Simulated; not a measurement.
# States layer by layer in 2 layers of NaCl on Ag(100)

The density of states of 2 layers of NaCl on Ag(100), projected onto the atoms of each layer (PBE-D3(BJ), 16 × 16 k-points in the plane). Symbols along the top name the layers, the dashed line is the Fermi level. The brightest or darkest 1 % of values share one colour.

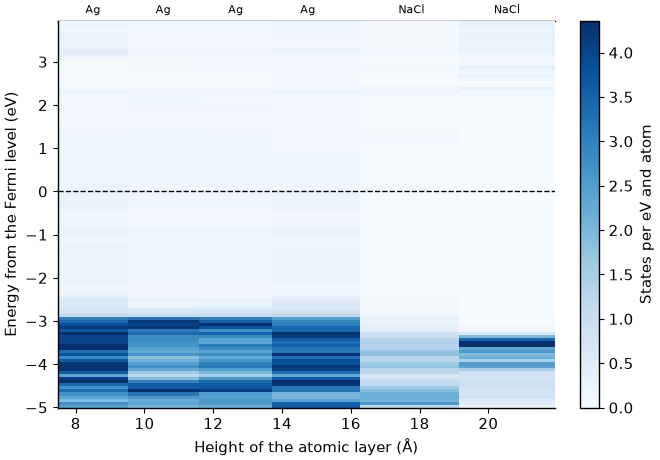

Within 1 eV of the Fermi level the Ag layer at 8.5 Å has the most states, 0.23 per eV and atom, and the NaCl layer at 20.5 Å the fewest, 0.00.

Values given without a source come from calculations.

Cost of the run (SCF and DOS, PBE-D3(BJ), NaAg4Cl, 12 atoms, k-mesh 16×16×1, cutoff 420 eV): 93 s of wall time on 4 threads of AMD EPYC 7B13 (Zen 3), shared host.
